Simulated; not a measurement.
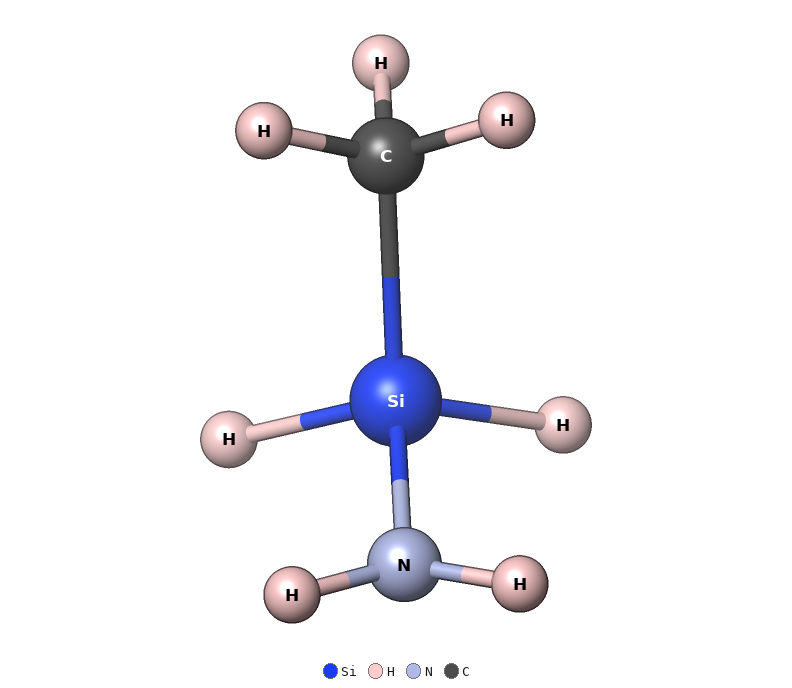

The geometry was computed by an optimisation with PBE0-D4/def2-TZVP.

Count the atoms of each element.

Answer. CH7NSi, 10 atoms: 1 carbon, 7 hydrogen, 1 nitrogen and 1 silicon.

Which point group does it belong to?

Answer. Cs.

How many sets of symmetry-equivalent atoms are there?

Answer. 7: 1 Si, 2 H, 1 N, 1 C, 2 H, 1 H, 2 H.

How many bonds of each kind are drawn?

Answer. 3 C–H, 2 Si–H, 2 N–H, 1 C–Si, 1 N–Si. Sticks follow a distance rule.

More results for the same structure follow; atom numbers are the same in all pictures, views and colours differ.

Shape

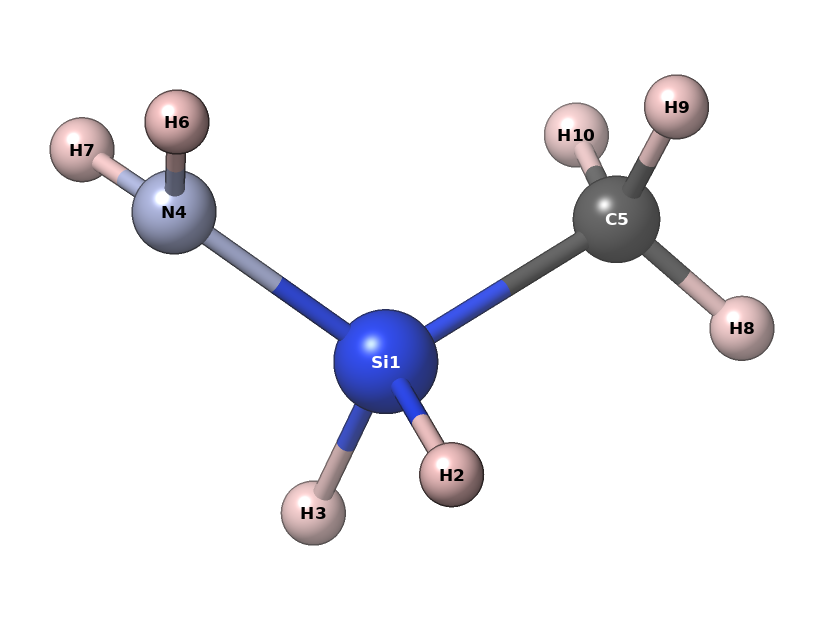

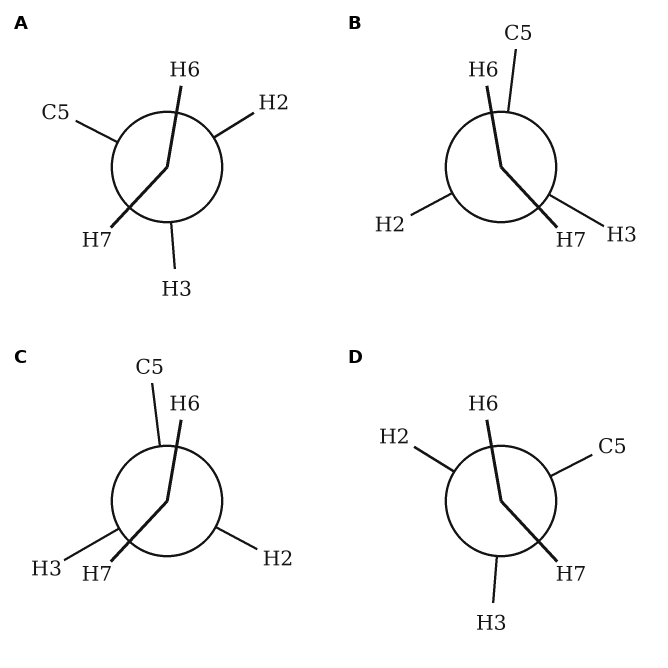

Atoms fade into the background with distance from the viewer. Bonds that would overlap in a projection are set slightly apart.

Which Newman projection shows the view along N4–Si1, with N4 in front?

Answer. A. The torsion angle H6–N4–Si1–C5 is −73°, synclinal (gauche).

Electronic properties

Level of theory: RKS CAM-B3LYP-D4/def2-TZVPP.

What is the dispersion correction?

Answer. −12.4 kJ/mol.

Vibrations

Harmonic vibrations computed with RKS PBE0-D4/def2-TZVP at a stationary point of the same level.

How many vibrational modes are there, and where do they lie?

Answer. 24 modes: 146, 175, 235, 331, 471, 660, 669, 749, 851, 894, 909, 933, 941, 1272, 1447, 1449, 1583, 2207, 2209, 3042, 3125, 3130, 3610, 3704 cm⁻¹.

Dipole moment

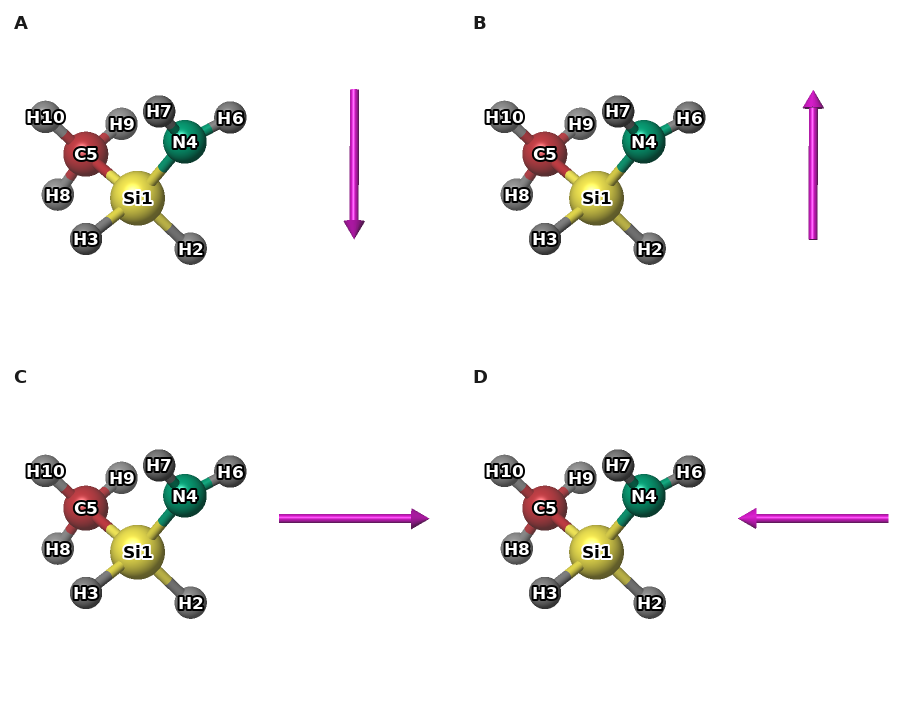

The same molecule four times, each with an arrow. Method: RKS PBE0-D4/def2-TZVP.

Which arrow points along the dipole moment, from the negative to the positive end?

Answer. B. The dipole moment is 1.54 D; it points from the side of H2, H3 to the side of H9, H10 (the outermost atoms at the two ends).

Charges

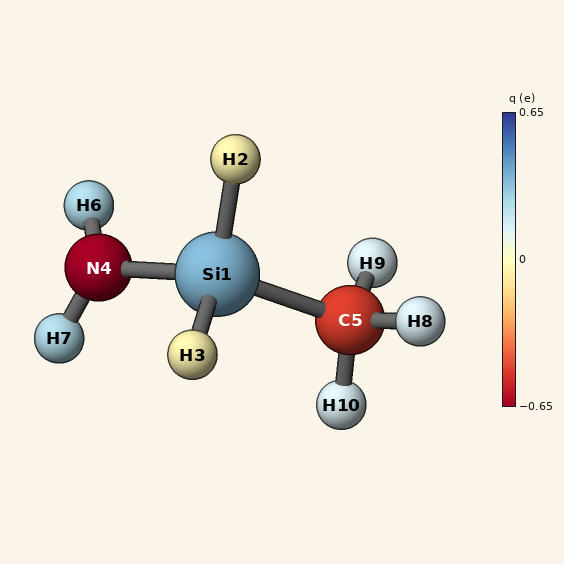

Atoms are coloured by their Mulliken charges. Method: RKS PBE0-D4/def2-TZVP.

Which atom carries the highest charge (most positive or least negative)?

Answer. Si1 (0.35 e).

And the lowest?

Answer. N4 (−0.64 e).

List the Mulliken charges.

```json
{"atom": "Si1", "value (e)": "0.35"}
{"atom": "H2", "value (e)": "−0.04"}
{"atom": "H3", "value (e)": "−0.04"}
{"atom": "N4", "value (e)": "−0.64"}
{"atom": "C5", "value (e)": "−0.48"}
{"atom": "H6", "value (e)": "0.24"}
{"atom": "H7", "value (e)": "0.24"}
{"atom": "H8", "value (e)": "0.13"}
{"atom": "H9", "value (e)": "0.13"}
{"atom": "H10", "value (e)": "0.13"}
```

Mulliken values depend strongly on the basis set and can even reverse the polarity of a bond.

Wall-clock times with 10 atoms in the input: CAM-B3LYP-D4/def2-TZVPP, 1.2 s; PBE0-D4/def2-TZVP relaxation, 3 s; PBE0-D4/def2-TZVP vibrational analysis, 41 s. They ran on 4 threads of Arm Neoverse V2. Launch command: `dft run in.yaml --threads 4 --pin off --events-out ev --progress --plain --max-ram 9574MiB`. This isn't a like-for-like benchmark. The hosts were shared with other jobs. The program was a development build.
